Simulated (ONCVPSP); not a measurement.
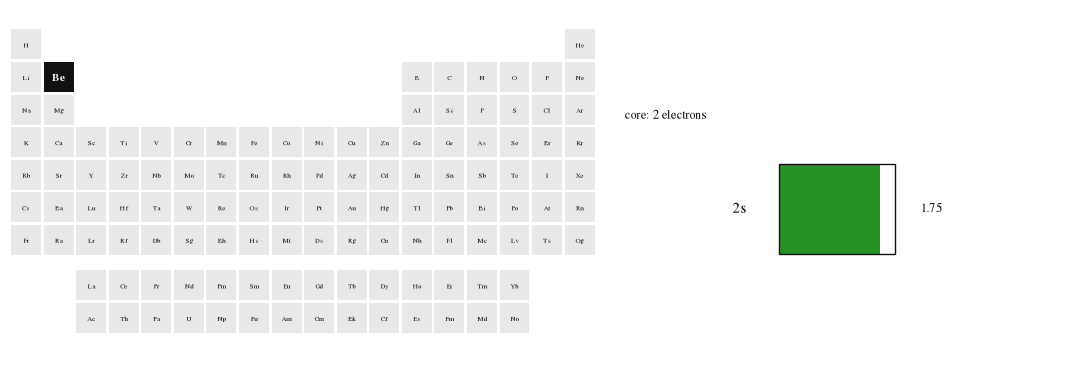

Figure 1. Left, the place of beryllium in the periodic table; right, the valence shells of the reference configuration: a box for each of the 2l + 1 orbitals, shaded by the share of the shell that is filled, with the electron count at the right.

**Be: pseudopotential generation**

Beryllium (Be, Z = 4), core [He], reference valence 2s1.75 (an ion of charge +0.25), valence charge 2. Computed at this level: ONCV potential, PBE, scalar-relativistic, made with ONCVPSP 4.0.1.

**Input file**
```
# ATOM AND REFERENCE CONFIGURATION
# atsym  z   nc   nv     iexc    psfile
  Be 4.00    1    1        4      upf
#
#   n    l    f
    1    0    2.00
    2    0    1.75
#
# PSEUDOPOTENTIAL AND OPTIMIZATION
# lmax
    1
#
#   l,   rc,      ep,       ncon, nbas, qcut
    0    1.40    0.00    5    9    3.70
    1    1.35    0.34    5    8    6.00
#
# LOCAL POTENTIAL
# lloc, lpopt,  rc(5),   dvloc0
    4    5    1.15    0.00
#
# VANDERBILT-KLEINMAN-BYLANDER PROJECTORs
# l, nproj, debl
    0    2    2.00
    1    2    2.30
#
# MODEL CORE CHARGE
# icmod, fcfact, rcfact
    1    0.35    0.00
#
# LOG DERIVATIVE ANALYSIS
# epsh1, epsh2, depsh
   -2.00    5.00    0.02
#
# OUTPUT GRID
# rlmax, drl
    6.00    0.01
#
# TEST CONFIGURATIONS
# ncnf
    4
# nvcnf
#   n    l    f
    1
    2    0    2.00
#
    1
    2    0    1.00
#
    1
    2    0    1.50
#
    2
    2    0    1.00
    2    1    1.00
#
```

Hardware: 1 CPU thread, shared host.

Command:
```bash
oncvpsp.x < Be.dat > Be.out
```

**Output (extracts)**
```
ONCVPSP  (Optimized Norm-Conservinng Vanderbilt PSeudopotential)
scalar-relativistic version 4.0.1

#   n    l    f        energy (Ha)
    1    0    2.00    -3.9981472E+00
    2    0    1.75    -2.7582245E-01

Reference configufation results
  iterations    24
  all-electron total energy (Ha)   -1.45727051D+01

Begin loop to  construct optimized pseudo wave functions
and semi-local pseudopoentials for all angular momenta

   Wellstate for l =  0  n =  4
     eigenvalue =   1.7242
     asymptotic potential =   2.2242
     half-point radius =  4.0511

Calculating optimized projector #   1

 for l=   0

    Fraction of norm inside rc  0.125203
    Optimizing pswf for qcut=   3.71 a_B^-1,  ecut=   6.86 Ha
    Residual kinetic energy error=  9.24D-04 Ha

    Energy error per electron        Cutoff
         Ha          eV             Ha
         0.01000     0.27211        3.01
         0.00100     0.02721        6.98
         0.00010     0.00272       94.18
         0.00001     0.00027      115.96

Calculating optimized projector #   2

 for l=   0

    Fraction of norm inside rc  0.103516
    Optimizing pswf for qcut=   3.71 a_B^-1,  ecut=   6.86 Ha
    Residual kinetic energy error=  2.70D-02 Ha

    Energy error per electron        Cutoff
         Ha          eV             Ha
         0.01000     0.27211       21.47
         0.00100     0.02721      129.21
         0.00010     0.00272      152.64
         0.00001     0.00027      166.91

   Wellstate for l =  1  n =  3
     eigenvalue =   0.3400
     asymptotic potential =   0.8400
     half-point radius =  5.9058

   Wellstate for l =  1  n =  4
     eigenvalue =   2.6400
     asymptotic potential =   3.1400
     half-point radius =  3.1564

Calculating optimized projector #   1

 for l=   1

    Fraction of norm inside rc  0.121200
    Optimizing pswf for qcut=   6.01 a_B^-1,  ecut=  18.05 Ha
    Residual kinetic energy error=  6.28D-04 Ha

    Energy error per electron        Cutoff
         Ha          eV             Ha
         0.01000     0.27211        8.49
         0.00100     0.02721       16.41
         0.00010     0.00272       47.30
         0.00001     0.00027       95.32

Calculating optimized projector #   2

 for l=   1

    Fraction of norm inside rc  0.121526
    Optimizing pswf for qcut=   6.01 a_B^-1,  ecut=  18.05 Ha
    Residual kinetic energy error=  4.74D-03 Ha

    Energy error per electron        Cutoff
         Ha          eV             Ha
         0.01000     0.27211       15.43
         0.00100     0.02721       23.09
         0.00010     0.00272       49.91
         0.00001     0.00027       97.03

Construct Vanderbilt / Kleinmman-Bylander projectors

B matrix Hermiticity error, ll=   0
   1   2   -3.8014E-05

  Orthonormal projector coefficients  3.3217E+01  5.5775E+00

B matrix Hermiticity error, ll=   1
   1   2    4.2439E-05

  Orthonormal projector coefficients  6.7575E+00  2.5391E+00

Model core correction analysis
  based on d2Exc/dn_idn_j

d2excae - all-electron derivatives

   -6.192129D-03

d2excps - pseudofunction derivatives with no core correction

   -9.071538D-03

rms 2nd derivative error    2.879409E-03

Polynomial model core charge

d2excps - pseudofunction derivatives with core correction

   -6.938005D-03

rms 2nd derivative error    7.458759E-04

Pseudoatom total energy   -0.948275

Diagnostic tests using Vanderbilt-Kleinman-Bylander pseudopotentials
  1 or more projectors used as specified by nproj input data

   l    rcore       rmatch      e in        delta e   norm test  slope test

   0   1.4018870   1.4444513  -0.2758224   0.0000003   1.0000093   1.0000066
   0   1.4018870   1.4444513   1.7241776   0.0000110   1.0002052   1.0002052

   1   1.3524621   1.3935258   0.3400000   0.0000048   1.0000441   1.0000441
   1   1.3524621   1.3935258   2.6400000   0.0000015   1.0001245   1.0001245

 Testing for bound ghosts
   n   l    E NL Schr. Eq   E Basis Diag.   E Cutoff

   1   0       -0.275822       -0.211647    175.97

   2   1       -0.138750       -0.038559    164.64

 Testing for highly-localized positive-energy ghosts
       l    <radius>/rc     E Basis Diag.   E Cutoff

       0        0.355921        2.322472    175.97  WARNING - GHOST(+)

Test configuration 0

   n   l     f        eae           eps        diff
   1   0  2.0000   -3.99814717
   2   0  1.7500   -0.27582245   -0.27582217    2.75D-07

    Total energies and differences
      AE_ref= -1.45727051D+01  AE_tst= -1.45727051D+01  dif=  0.00D+00
      PS_ref= -9.48275192D-01  PS_tst= -9.48275192D-01  dif= -1.55D-15
      PSP excitation error=  1.55D-15

Test configuration 1

   n   l     f        eae           eps        diff
   1   0  2.0000   -3.90325919
   2   0  2.0000   -0.20615309   -0.20620285   -4.98D-05

    Total energies and differences
      AE_ref= -1.45727051D+01  AE_tst= -1.46328711D+01  dif= -6.02D-02
      PS_ref= -9.48275192D-01  PS_tst= -1.00844901D+00  dif= -6.02D-02
      PSP excitation error=  7.72D-06

Test configuration 2

   n   l     f        eae           eps        diff
   1   0  2.0000   -4.32864212
   2   0  1.0000   -0.50348368   -0.50286422    6.19D-04

    Total energies and differences
      AE_ref= -1.45727051D+01  AE_tst= -1.42818952D+01  dif=  2.91D-01
      PS_ref= -9.48275192D-01  PS_tst= -6.57637730D-01  dif=  2.91D-01
      PSP excitation error=  1.72D-04

Test configuration 3

   n   l     f        eae           eps        diff
   1   0  2.0000   -4.10095771
   2   0  1.5000   -0.34904321   -0.34893376    1.09D-04

    Total energies and differences
      AE_ref= -1.45727051D+01  AE_tst= -1.44946650D+01  dif=  7.80D-02
      PS_ref= -9.48275192D-01  PS_tst= -8.70246827D-01  dif=  7.80D-02
      PSP excitation error=  1.16D-05

Test configuration 4

   n   l     f        eae           eps        diff
   1   0  2.0000   -3.95544474
   2   0  1.0000   -0.22655532   -0.22640962    1.46D-04
   2   1  1.0000   -0.09315356   -0.09321839   -6.48D-05

    Total energies and differences
      AE_ref= -1.45727051D+01  AE_tst= -1.45001177D+01  dif=  7.26D-02
      PS_ref= -9.48275192D-01  PS_tst= -8.75780188D-01  dif=  7.25D-02
      PSP excitation error=  9.23D-05
```

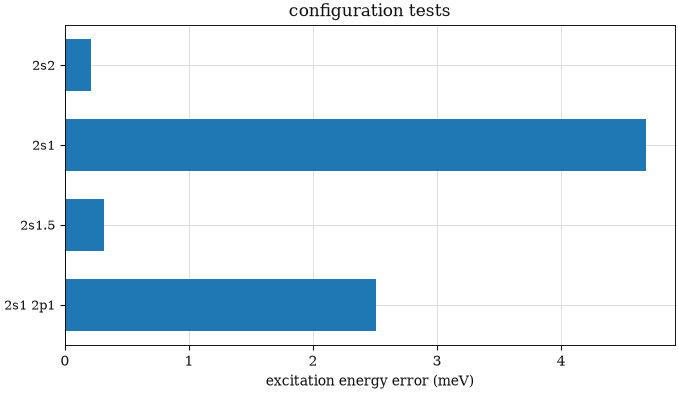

Figure 2. Errors, all-electron minus pseudo, of the energies of valence configurations relative to the unpolarised reference 2s1.75.

- Worst configuration: 2s1 (charge +1): the error is +4.7 meV on an all-electron energy of +7.91 eV relative to the reference, or 0.059 %.
- Configurations within 10 meV and within 50 meV: 4 and 4 of 4.
- Errors in meV: 2s2: +0.2; 2s1: +4.7; 2s1.5: +0.3; 2s1 2p1: +2.5.

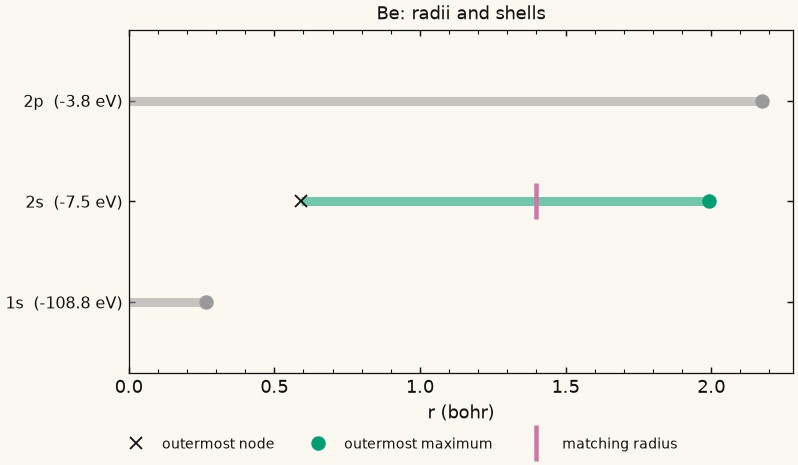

Figure 3. Outer shells of the all-electron reference atom: each bar runs from the outermost node (or the nucleus) to the outermost maximum of u(r); the tick is the radius chosen for the pseudo-wave. Shells without a tick have no pseudo-wave of their own. Levels, nodes and maxima are from ld1.x, scalar-relativistic.

- Radii against the shells: 2s: 1.40 bohr, between node and maximum.

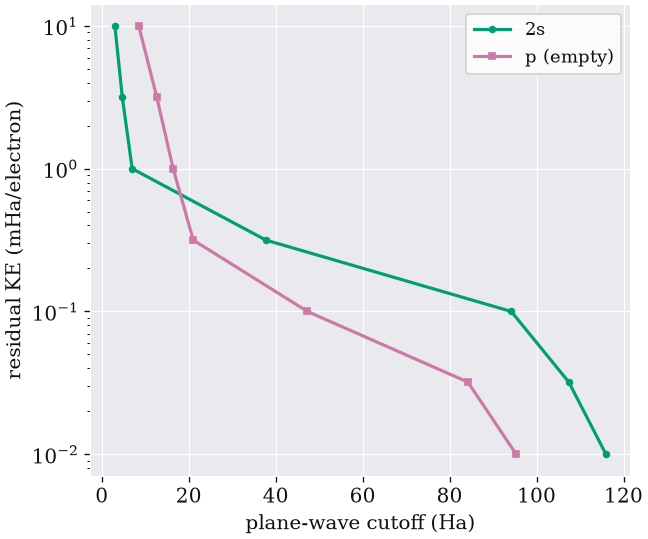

Figure 4. Residual kinetic energy of the pseudo-waves (the first of each channel, and further valence shells) beyond the plane-wave cutoff, as the generator prints it.

- Hardest wave at 1 mHa per electron: p (empty), with rc = 1.35 bohr and qcut = 6 1/bohr. The optimisation minimises, but can't always remove, the kinetic energy above qcut²/2 = 18.0 Ha, and a larger rc would as a rule soften the wave at some cost in transferability.
- Cutoffs for 1 mHa per electron: p (empty): 16 Ha; 2s: 7.0 Ha.
- Cutoffs for the occupied states: 7.0 Ha for 1 mHa and 94 Ha for 0.1 mHa per electron. The first is set by 2s.

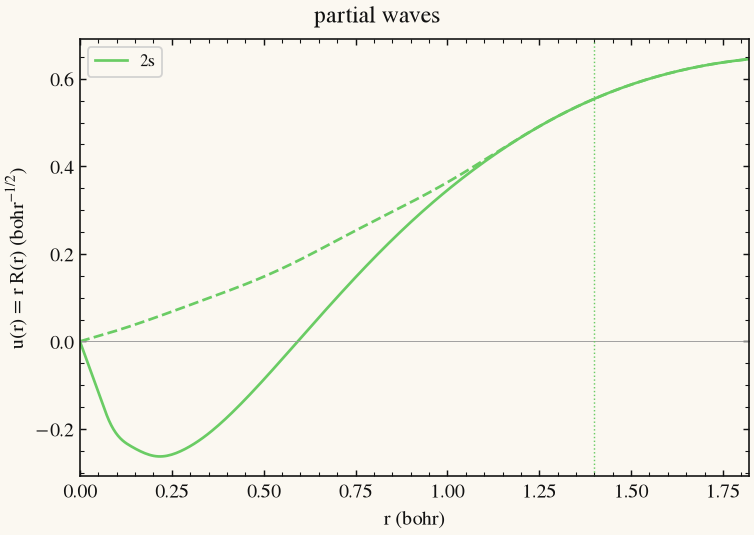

Figure 5. All-electron valence functions (solid) with their pseudo partners (dashed). Dotted lines mark the matching radii. Pseudo-waves: 2s has no node.

**Results in brief**

- outcome: generated, with a spurious state above the valence levels
- cutoffs needed: 7.0 Ha and 94 Ha (the cutoffs at which the residual kinetic energy of the hardest occupied pseudo-wave falls to 1 and 0.1 mHa per electron); the channels without a valence shell are harder: p needs 16 Ha for 1 mHa
- ghost test: no bound ghost flagged; GHOST(+) flagged for s at 63.2 eV
- largest excitation error: +4.7 meV (all-electron minus pseudo) for 2s1, out of 4 test configurations
- rms error of d²Exc/dni dnj: 2.88 mHa without and 0.75 mHa with the model core
- clearest signs, in the scattering phases, of states that the all-electron atom lacks: s near 2.3 Ha
- range over which the phases arctan(r R′/R) at the test radius agree within 0.05 rad (a looser test near the poles than one of phase shifts): s: up to about 2.3 Ha; p: over the whole range computed; d: not judged, local potential alone; f: not judged, local potential alone
- wall time: 2 s

**Remarks**

The scattering phases show an s state near 2.3 Ha, 2.6 Ha above the channel's reference energy, that the all-electron atom lacks; it spoils states at that energy.
